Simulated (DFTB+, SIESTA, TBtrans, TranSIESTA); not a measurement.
# CO in line between two Ag chains (relaxed at zero bias, lead layers held): electron transport, part 2 of 5

Which level of theory is enough for the transmission of CO in line between two Ag chains (relaxed at zero bias, lead layers held)? The current runs along the third cell vector; the first and last atoms are layers of the leads.

SIESTA 5.4.2, TranSIESTA 5.4.2, TBtrans 5.4.2, DFTB+ 25.1 with libNEGF and DFTB+ 25.1; PBE, numerical atomic orbitals (DZP), PseudoDojo norm-conserving files converted to PSML; other levels are named step by step (the session's first sound run).

So far. Step 2 (Relaxing the channel): The path lists 21 of the run's 22 geometries; the energy of the last one is missing from the table. From the first geometry to the last the energy changes by -1.24 eV. Step 3 (One principal layer of the lead): SIESTA lists orbital radii in bohr. The longest on the lead's atoms, 6.90 bohr, is 3.65 Å, so two such orbitals overlap up to 7.30 Å; the nearest atoms of layers two apart are 10.64 Å apart.

## 4. Self-consistent junction, 0 V, case PBE, DZP

This step: PBE, numerical atomic orbitals (DZP), PseudoDojo norm-conserving files converted to PSML; open system by non-equilibrium Green functions (TranSIESTA 5.4.2).

System of this step: CO in line between two Ag chains as built, then relaxed. The cell holds 12 atoms: 10 Ag, 1 C and 1 O. Cell: a = 9.000 Å, b = 9.000 Å, c = 28.818 Å, α = 90.0°, β = 90.0°, γ = 90.0°. Regions: left electrode layer, 3 atoms (3 Ag); scattering region, 6 atoms (4 Ag, 1 C and 1 O); right electrode layer, 3 atoms (3 Ag). Vacuum lies along a and b. The structure's axis is c.

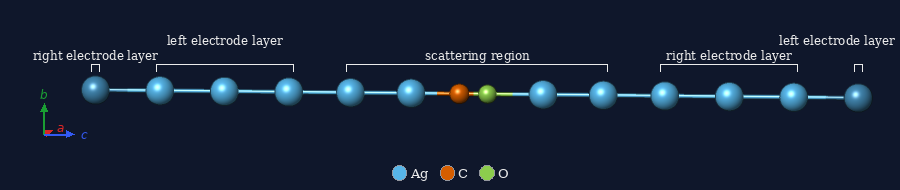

The cell of this step (silver blue, carbon orange, oxygen green). Some periodic images of atoms are drawn too.

Now the junction itself. A periodic cycle gives a start, then the density is found from Green functions with open boundaries, summed on a complex contour that starts below the deepest valence shell.

DEV.fdf

```
SystemLabel DEV
NumberOfAtoms 12
NumberOfSpecies 3
%block ChemicalSpeciesLabel
  1 47 Ag
  2 6 C
  3 8 O
%endblock ChemicalSpeciesLabel
LatticeConstant 1.0 Ang
%block LatticeVectors
  9.000000 0.000000 0.000000
  0.000000 9.000000 0.000000
  0.000000 0.000000 28.818300
%endblock LatticeVectors
AtomicCoordinatesFormat Ang
%block AtomicCoordinatesAndAtomicSpecies
  4.500000 4.500000 1.330000 1
  4.500000 4.500000 3.990000 1
  4.500000 4.500000 6.650000 1
  4.500000 4.500000 9.198511 1
  4.500000 4.500000 11.694318 1
  4.500000 4.500000 13.684127 2
  4.500000 4.500000 14.846289 3
  4.500000 4.500000 17.143067 1
  4.500000 4.500000 19.626366 1
  4.500000 4.500000 22.168300 1
  4.500000 4.500000 24.828300 1
  4.500000 4.500000 27.488300 1
%endblock AtomicCoordinatesAndAtomicSpecies
XC.Functional GGA
XC.Authors PBE
PAO.BasisSize DZP
PAO.EnergyShift 0.01 Ry
PAO.SplitNorm 0.15
Mesh.Cutoff 300 Ry
ElectronicTemperature 300 K
Spin non-polarized
MaxSCFIterations 200
SCF.MustConverge true
SCF.DM.Tolerance 0.002
SCF.H.Tolerance 0.03 eV
TS.SCF.DM.Tolerance 0.0001
TS.SCF.H.Tolerance 2.205e-04 Ry
SCF.Mixer.Method Pulay
SCF.Mixer.Weight 0.1
SCF.Mixer.History 10
WriteMullikenPop 1
%block kgrid.MonkhorstPack
  1 0 0 0.0
  0 1 0 0.0
  0 0 6 0.0
%endblock kgrid.MonkhorstPack
%block TS.Elecs
  Left
  Right
%endblock TS.Elecs
%block TS.Elec.Left
  HS ELEC.TSHS
  DM-init bulk
  chemical-potential Left
  semi-inf-direction -A3
  electrode-position 1
  bulk true
  Eta 0.0001 eV
  Out-of-core true
  tbt.Out-of-core false
%endblock TS.Elec.Left
%block TS.Elec.Right
  HS ELEC.TSHS
  DM-init bulk
  chemical-potential Right
  semi-inf-direction +A3
  electrode-position end -1
  bulk true
  Eta 0.0001 eV
  Out-of-core true
  tbt.Out-of-core false
%endblock TS.Elec.Right
%block TS.ChemPots
  Left
  Right
%endblock TS.ChemPots
%block TS.ChemPot.Left
  mu V/2
  contour.eq
    begin
      C-Left
      T-Left
    end
%endblock TS.ChemPot.Left
%block TS.Contour.C-Left
  part circle
  from -110.0 eV + V/2 to -10 kT + V/2
  points 40
  method g-legendre
%endblock TS.Contour.C-Left
%block TS.Contour.T-Left
  part tail
  from prev to inf
  points 10
  method g-fermi
%endblock TS.Contour.T-Left
%block TS.ChemPot.Right
  mu -V/2
  contour.eq
    begin
      C-Right
      T-Right
    end
%endblock TS.ChemPot.Right
%block TS.Contour.C-Right
  part circle
  from -110.0 eV - V/2 to -10 kT - V/2
  points 40
  method g-legendre
%endblock TS.Contour.C-Right
%block TS.Contour.T-Right
  part tail
  from prev to inf
  points 10
  method g-fermi
%endblock TS.Contour.T-Right
TS.Elecs.Neglect.Principal true
TS.Contours.Eq.Pole 2.5 eV
%block TS.Contours.nEq
  neq
%endblock TS.Contours.nEq
%block TS.Contour.nEq.neq
  part line
  from -|V|/2 - 5 kT to |V|/2 + 5 kT
  delta 0.02 eV
  method mid-rule
%endblock TS.Contour.nEq.neq
SaveElectrostaticPotential true
DM.UseSaveDM true
SolutionMethod transiesta
TS.Voltage 0 eV
TS.SCF.dQ.Converge false
TS.Contours.nEq.Eta 0.005 eV
```

Run with:

```
$ OMP_NUM_THREADS=1 mpirun -n 2 siesta DEV.fdf > dzp.scf0.out
```

Output:

```text
[set-up: chosen lines alone; mixer, timer, moment and ruler lines and repeats of a warning are left out throughout]
                           *  WELCOME TO SIESTA  *
reinit: Reading from file DEV.fdf
reinit: System Label: DEV
Semicore shell(s) with  8 electrons included in the valence for Ag
# WARNING: This information might be incomplete!
siesta: System type = chain
initatomlists: Number of atoms, orbitals, and projectors:     12   216   201
redata: Spin configuration                          = none
redata: Mesh Cutoff                                 =   300.0000 Ry
redata: Max. number of SCF Iter                     =      200
Total number of electrons:   200.000000
siesta: k-grid: Number of k-points = 4
ts: Voltage                                         =    0.0000 Volts
ts: Electronic temperature                          =  300.000000 K
ts: Solution method                                 =    BTD
ts:           >> Electrodes <<
ts: >> Left
ts:   Semi-infinite direction for electrode         = negative wrt. E3
ts:   Chemical shift                                =    0.000000 eV
ts:   Electronic temperature                        =  300.000000 K
ts:   Bulk H, S in electrode region                 =    T
ts: >> Right
ts:   Semi-infinite direction for electrode         = positive wrt. E3
ts:   Chemical shift                                =    0.000000 eV
ts:   Electronic temperature                        =  300.000000 K
ts:   Bulk H, S in electrode region                 =    T
ts:            >> Residual contour <<
ts:    Number of poles                              =   16
ts:          >> Equilibrium contour <<
 Left principal cell is perfect!
 Right principal cell is perfect!
Attempting to read DM, EDM from TSDE file... Failed...
Attempting to read DM from file... Failed...
transiesta: Initialization run using siesta
InitMesh: MESH = 96 x 96 x 320 = 2949120
InitMesh: Mesh cutoff (required, used) =   300.000   314.456 Ry
[...]
iscf     Eharris(eV)        E_KS(eV)     FreeEng(eV)     dDmax    Ef(eV) dHmax(eV)
   scf:    1   -42550.508389   -42689.713124   -42689.782148  1.771952 -2.103791 32.045337
   scf:    2   -42779.446370   -42746.799737   -42746.800367  1.066274 -3.113899 13.367403
   scf:    3   -42760.711816   -42754.883020   -42754.883056  0.393814 -3.562709  6.581555
   scf:    4   -42760.562762   -42758.124435   -42758.124477  0.264806 -3.849953  2.779518
   scf:    5   -42759.448939   -42759.042254   -42759.042310  0.172497 -4.110920  1.400681
   scf:    6   -42759.084641   -42759.074158   -42759.074226  0.033557 -4.170053  0.789130
   scf:    7   -42759.130443   -42759.115452   -42759.115693  0.031213 -4.196467  0.269806
   scf:    8   -42759.117313   -42759.117724   -42759.118224  0.013489 -4.227421  0.122950
   scf:    9   -42759.119375   -42759.118880   -42759.119507  0.006000 -4.237356  0.065202
   scf:   10   -42759.118915   -42759.119070   -42759.120070  0.004266 -4.261285  0.074015
   scf:   11   -42759.119424   -42759.119426   -42759.120171  0.003358 -4.258769  0.051447
   scf:   12   -42759.119155   -42759.119347   -42759.120271  0.002631 -4.267844  0.030083
   scf:   13   -42759.119526   -42759.119442   -42759.120298  0.000740 -4.267397  0.007938
SCF Convergence by DM+H criterion
max |DM_out - DM_in|         :     0.0007403595
max |H_out - H_in|      (eV) :     0.0079384775
SCF cycle converged after 13 iterations
[...]
*  WELCOME TO TRANSIESTA  *
[...]
transiesta: Initializing bulk DM in electrodes.
[...]
transiesta: Charge distribution, target =    200.00000
Total charge                  [Q]  :    199.95212
Device                        [D]  :     85.64493
Left                          [E1] :    56.64804
Left                 / device [C1] :     0.32783
Right                         [E2] :    56.64804
Right                / device [C2] :     0.33132
Other                         [O]  :      0.35196
Excess charge                [dQ]  : -4.78759E-02
ts-q:         D        E1        C1        E2        C2         dQ
ts-q:    85.872    56.648     0.313    56.648     0.318  0.151E+00
[...]
iscf     Eharris(eV)        E_KS(eV)     FreeEng(eV)     dDmax    Ef(eV) dHmax(eV)
ts-scf:    1   -51160.902742   -51157.500948   -51157.500948  0.127215 -4.267397  1.165753
ts-q:    85.822    56.648     0.301    56.648     0.305  0.771E-01
ts-scf:    2   -51155.701289   -51156.616639   -51156.616639  0.018005 -4.267397  0.730429
ts-q:    85.762    56.648     0.284    56.648     0.288 -0.174E-01
ts-scf:    3   -51153.876935   -51155.273776   -51155.273776  0.027047 -4.267397  0.150611
ts-q:    85.757    56.648     0.283    56.648     0.287 -0.242E-01
ts-scf:    4   -51154.983819   -51155.130064   -51155.130064  0.003439 -4.267397  0.117790
ts-q:    85.752    56.648     0.283    56.648     0.288 -0.283E-01
ts-scf:    5   -51154.838545   -51154.985223   -51154.985223  0.006676 -4.267397  0.064920
ts-q:    85.749    56.648     0.285    56.648     0.290 -0.285E-01
ts-scf:    6   -51154.907567   -51154.946463   -51154.946463  0.006004 -4.267397  0.026722
ts-q:    85.746    56.648     0.287    56.648     0.291 -0.279E-01
ts-scf:    7   -51154.949888   -51154.948097   -51154.948097  0.004015 -4.267397  0.009631
ts-q:    85.746    56.648     0.287    56.648     0.291 -0.278E-01
ts-scf:    8   -51154.959451   -51154.953750   -51154.953750  0.000361 -4.267397  0.004778
ts-q:    85.746    56.648     0.287    56.648     0.291 -0.277E-01
ts-scf:    9   -51154.967833   -51154.960780   -51154.960780  0.000242 -4.267397  0.002832
ts-q:    85.746    56.648     0.286    56.648     0.291 -0.281E-01
ts-scf:   10   -51154.959586   -51154.960251   -51154.960251  0.000573 -4.267397  0.004212
ts-q:    85.747    56.648     0.286    56.648     0.291 -0.278E-01
ts-scf:   11   -51154.964431   -51154.962297   -51154.962297  0.000167 -4.267397  0.001192
ts-q:    85.747    56.648     0.286    56.648     0.291 -0.280E-01
ts-scf:   12   -51154.959941   -51154.961140   -51154.961140  0.000064 -4.267397  0.000605
SCF Convergence by DM+H criterion
max |DM_out - DM_in|         :     0.0000637840
max |H_out - H_in|      (eV) :     0.0006051247
     Q(TS) - Q(dev)          :    -0.0279528536
SCF cycle converged after 12 iterations
[...]
siesta: E_KS(eV) =           -42760.7024
[...]
Max    1.834194    constrained
[...]
Max    1.834194    constrained
[...]
transiesta: Charge distribution, target =    200.00000
Total charge                  [Q]  :    199.97205
Device                        [D]  :     85.74657
Left                          [E1] :    56.64804
Left                 / device [C1] :     0.28646
Right                         [E2] :    56.64804
Right                / device [C2] :     0.29098
Other                         [O]  :      0.35196
Excess charge                [dQ]  : -2.79529E-02
[...]
siesta: Final energy (eV):
siesta:  Band Struct. =   -6282.354106
siesta:       Kinetic =   14917.957854
siesta:       Hartree =   32388.162809
siesta:         Edftu =       0.000000
siesta:       Eso     =       0.000000
siesta:    Ext. field =       0.000000
siesta:         Exch. =   -6125.965393
siesta:         Corr. =    -346.802143
siesta:     Bulk bias =       0.000000
siesta:   Exch.-corr. =   -6472.767536
siesta:  Ion-electron =  -80514.925394
siesta:       Ion-ion =   -3079.130090
siesta:       Ekinion =       0.000000
siesta: D3 dispersion =       0.000000
siesta:         Total =  -42760.702357
ts:         E-dN  =       0.000000
ts:     Band Stru =   -2652.334323
ts:       Kinetic =    6198.093670
ts:      Ion-elec =  -80189.319994
ts:         Total =  -51154.961140
siesta:         Fermi =      -4.267397
siesta: Atomic forces (eV/Ang):
siesta:      1    0.000000   -0.000000   -0.002697
siesta:      2   -0.000000    0.000000    0.316371
siesta:      3   -0.000000   -0.000000    0.767423
siesta:      4   -0.000000    0.000000   -1.834194
siesta:      5   -0.000000   -0.000000   -0.020937
siesta:      6   -0.000000   -0.000000    0.164732
siesta:      7    0.000000    0.000000   -0.212550
siesta:      8   -0.000000    0.000000    0.022425
siesta:      9    0.000000    0.000000    1.797462
siesta:     10    0.000000    0.000000   -0.647463
siesta:     11   -0.000000   -0.000000   -0.343713
siesta:     12   -0.000000    0.000000    0.008386
siesta: ----------------------------------------
siesta:    Tot   -0.000000    0.000000    0.015245
[...]
WARNING: BASIS_ENTHALPY and BASIS_HARRIS_ENTHALPY files are deprecated. They will be removed in future releases.
[...]
Mulliken Atomic Populations:
Atom #   charge [q] valence [e]  Species
     1     0.000000   19.000000  Ag
     2    -0.002425   19.002425  Ag
     3     0.035174   18.964826  Ag
     4    -0.097935   19.097935  Ag
     5    -0.006475   19.006475  Ag
     6    -0.139715    4.139715  C
     7     0.305599    5.694401  O
     8     0.008270   18.991730  Ag
     9    -0.105031   19.105031  Ag
    10     0.033125   18.966875  Ag
    11    -0.002635   19.002635  Ag
    12    -0.000000   19.000000  Ag
--------------------
 Total     0.027953
[...]
dhscf: Vacuum level (max, mean) =    0.057110   -0.233723 eV
[...]
Job completed
Job completed
```

Elapsed: 52 s, on 2 MPI ranks of Intel Xeon Platinum 8259CL at 2.50GHz (Skylake/Cascade Lake), shared host; peak memory 0.8 GiB.

Numbers from this step:

| Item | Value |
| --- | --- |
| orbitals | 216 |
| excess charge of the open region | -0.028 e |

The open region is not held to a fixed charge; it ends 0.028 electron under neutrality, which is small.

## 5. Transmission at zero bias, case PBE, DZP

This step: PBE, numerical atomic orbitals (DZP), PseudoDojo norm-conserving files converted to PSML; open system by non-equilibrium Green functions (TBtrans 5.4.2).

With the Hamiltonian fixed, the transmission follows on an energy grid along the real axis; no further self-consistency is needed.

TBT.fdf

```
TS.Voltage 0 eV
%block TBT.k
  1 0 0 0.0
  0 1 0 0.0
  0 0 1 0.0
%endblock TBT.k
%block TBT.Contour.line
  from -2.0125 eV to 2.0125 eV
  delta 0.025 eV
  method mid-rule
%endblock TBT.Contour.line
TBT.T.Bulk true
TBT.DOS.Gf true
TBT.T.Eig 3
TBT.Elecs.Eta 0.0001 eV
TBT.DOS.A true
TBT.Current.Orb true
%include DEV.fdf
```

Run with:

```
$ OMP_NUM_THREADS=1 mpirun -n 2 tbtrans TBT.fdf > dzp.tbt0.out
```

Output:

```text
[set-up: chosen lines alone; mixer, timer, moment and ruler lines and repeats of a warning are left out throughout]
                           *  WELCOME TO TBtrans  *
reinit: Reading from file TBT.fdf
reinit: System Label: DEV
tbt: Number of transport k-points = 1
tbt: Electronic temperature (reference)             =  300.0000 K
tbt: No applied bias
tbt:           >> Electrodes <<
tbt: >> Left
tbt:   Chemical shift                               =    0.000000 eV
tbt:   Electronic temperature                       =  300.000000 K
tbt:   Electrode self-energy imaginary Eta          =  0.1000E-03 eV
tbt: >> Right
tbt:   Chemical shift                               =    0.000000 eV
tbt:   Electronic temperature                       =  300.000000 K
tbt:   Electrode self-energy imaginary Eta          =  0.1000E-03 eV
ts:              >> TBtrans contour <<
 Left principal cell is perfect!
 Right principal cell is perfect!
Region (6): [A]-device
  [ 4 -- 9 ]
  [ 1 -- 3 ]
  [ 4 -- 5 ]
  [ 10 -- 12 ]
  [ 8 -- 9 ]
Region (4): [TRI] device region
tbt: [memory] sum of electrode and sparse: 769.258 kB
tbt: Estimated file size of DEV.TBT.nc: 4.286 MB
[...]
Currents (ensure entire Fermi function window):
Left -> Right, V [V] / I [A]:  0.00000     V /  0.00000     A
Left -> Right, V [V] / P [W]:  0.00000     V /  0.00000     W
```

It took 2.7 s on 2 MPI ranks; peak memory 0.18 GiB.

Numbers from this step:

* transmission at the Fermi level: 0.01897
* open channels of the lead: 0.9997
* conductance: 0.01901 G₀
* thermopower: 2.737 μV/K

One spin; set to 0 where a lead has no channel. Table of transmission by energy, zero at the Fermi level:

```
energy (eV)  transmission
    -2.0000        0.0203
    -1.7500        0.0332
    -1.6750        0.0392
    -1.5000        1.0e-4
    -1.2500             0
    -1.0000        0.0603
    -0.9500        0.0622
    -0.7500        0.0467
    -0.5000        0.0294
    -0.2500        0.0220
     0.0000        0.0190
     0.2500        0.0180
     0.5000        0.0182
     0.7500        0.0191
     1.0000        0.0205
     1.2500        0.0221
     1.5000        0.0239
     1.7500        0.0256
     2.0000        0.0271
```

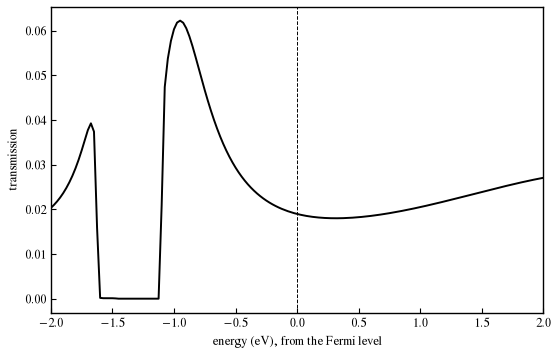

Transmission, plotted against energy.

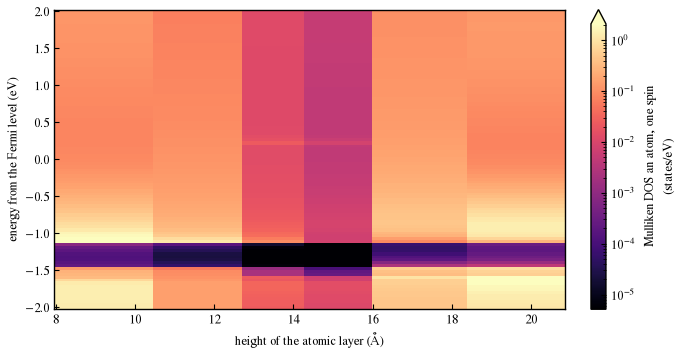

Mulliken DOS an atom, one spin over height of the atomic layer and energy from the Fermi level.

One spin. The open channels of the lead by energy, zero at the Fermi level:

| energy (eV) | open channels of the lead |
| --- | --- |
| -2.0000 | 3.00 |
| -1.7500 | 3.00 |
| -1.5000 | 0.998 |
| -1.2500 | 3.7e-9 |
| -1.0000 | 0.999 |
| -0.7500 | 0.999 |
| -0.5000 | 0.999 |
| -0.2500 | 1.000 |
| 0.0000 | 1.000 |
| 0.2500 | 1.000 |
| 0.5000 | 1.000 |
| 0.7500 | 1.000 |
| 1.0000 | 1.000 |
| 1.2500 | 1.000 |
| 1.5000 | 1.000 |
| 1.7500 | 1.000 |
| 2.0000 | 1.000 |

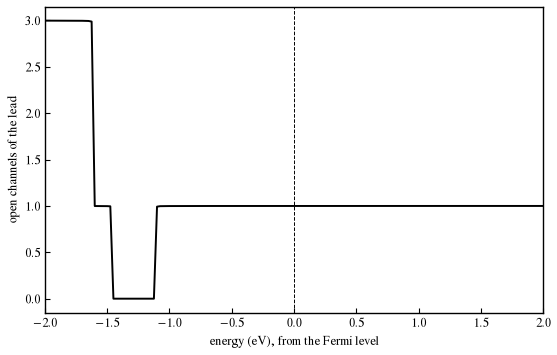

Open channels of the lead against energy.

The density of states, device has structure finer than the step of the table below, so its rows give means over 0.2 eV, whole bins alone (the curve runs from -2 to 2 eV). Peaks (eV: height): -1.60: 6.00, -1.10: 6.83.

One spin; device region. Table of density of states, device by energy, zero at the Fermi level; means over each step:

| energy (eV) | density of states, device (states/eV) |
| --- | --- |
| -1.8 | 3.57 |
| -1.6 | 3.08 |
| -1.4 | 0.366 |
| -1.2 | 0.428 |
| -1.0 | 3.95 |
| -0.8 | 2.44 |
| -0.6 | 1.42 |
| -0.4 | 0.880 |
| -0.2 | 0.618 |
| 0.0 | 0.493 |
| 0.2 | 0.463 |
| 0.4 | 0.412 |
| 0.6 | 0.407 |
| 0.8 | 0.411 |
| 1.0 | 0.419 |
| 1.2 | 0.428 |
| 1.4 | 0.436 |
| 1.6 | 0.440 |
| 1.8 | 0.440 |

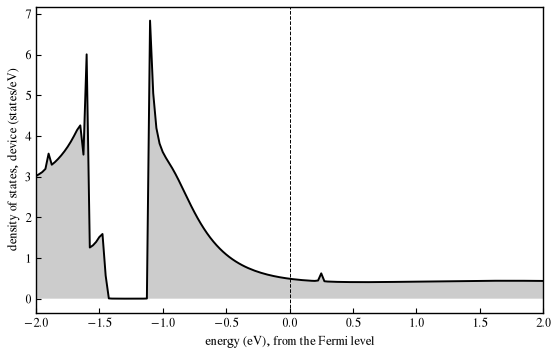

Density of states, device, plotted against energy.

Eigenchannel transmission against energy, zero at the Fermi level:

| energy (eV) | channel 1 | channel 2 | channel 3 |
| --- | --- | --- | --- |
| -2.000 | 0.0102 | 0.0102 | 4.4e-7 |
| -1.800 | 0.0146 | 0.0146 | 4.2e-5 |
| -1.600 | 1.0e-4 | 3.8e-5 | 3.8e-5 |
| -1.400 | 1.0e-10 | 1.0e-10 | 2.6e-11 |
| -1.200 | 1.6e-10 | 8.1e-12 | 8.1e-12 |
| -1.000 | 0.0603 | 1.9e-12 | 1.9e-12 |
| -0.800 | 0.0516 | 7.2e-13 | 7.2e-13 |
| -0.600 | 0.0347 | 4.1e-13 | 4.1e-13 |
| -0.400 | 0.0256 | 3.2e-13 | 3.2e-13 |
| -0.200 | 0.0211 | 3.7e-13 | 3.7e-13 |
| 0.000 | 0.0190 | 7.7e-13 | 7.7e-13 |
| 0.200 | 0.0181 | 1.7e-11 | 1.7e-11 |
| 0.400 | 0.0181 | 1.1e-12 | 1.1e-12 |
| 0.600 | 0.0185 | 1.8e-13 | 1.8e-13 |
| 0.800 | 0.0194 | 7.3e-14 | 7.3e-14 |
| 1.000 | 0.0205 | 4.3e-14 | 4.3e-14 |
| 1.200 | 0.0218 | 3.2e-14 | 3.2e-14 |
| 1.400 | 0.0232 | 2.9e-14 | 2.9e-14 |
| 1.600 | 0.0246 | 3.0e-14 | 3.0e-14 |
| 1.800 | 0.0259 | 3.7e-14 | 3.7e-14 |
| 2.000 | 0.0271 | 5.4e-14 | 5.4e-14 |

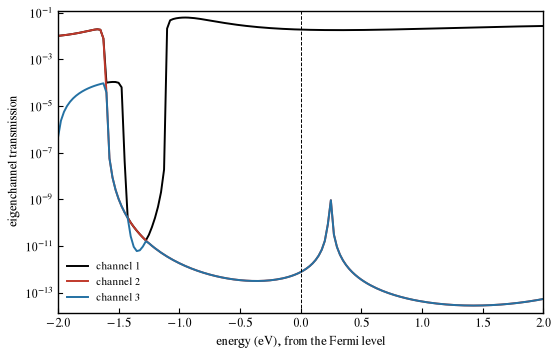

Eigenchannel transmission against energy.

The conductance is 0.0190 G0. At the Fermi level one eigenchannel carries it, with T = 0.019. The thermopower is positive, since T(E) falls through the Fermi level. By hand: With G0 = 2e²/h = 77.48 µS, G = 0.0190 × 77.48 µS = 1.47 µS, a resistance of 679 kΩ. Mott's formula S = −(π²k²T/3e) d ln T/dE has the factor 7.33 µV/K × eV at 300 K; T(−0.05 eV) = 0.01936 and T(+0.05 eV) = 0.01866 give a slope of -0.368 per eV and S ≈ 2.70 µV/K, against 2.74 from the full integral.

(Part 2 of 5 ends here.)

[Logs are printed without paths, hosts, clocks, repeated set-up lines and the standing remarks that a program may print on its own settings, such as how far it seeks lower states.]

[Hosts, paths, dates, database ids (printed as entryN), source tags and the programs' standing remarks are cut or masked in the printed files.]

[The hand estimate by Mott's formula is printed only where it lies within 25 % of the full integral.]
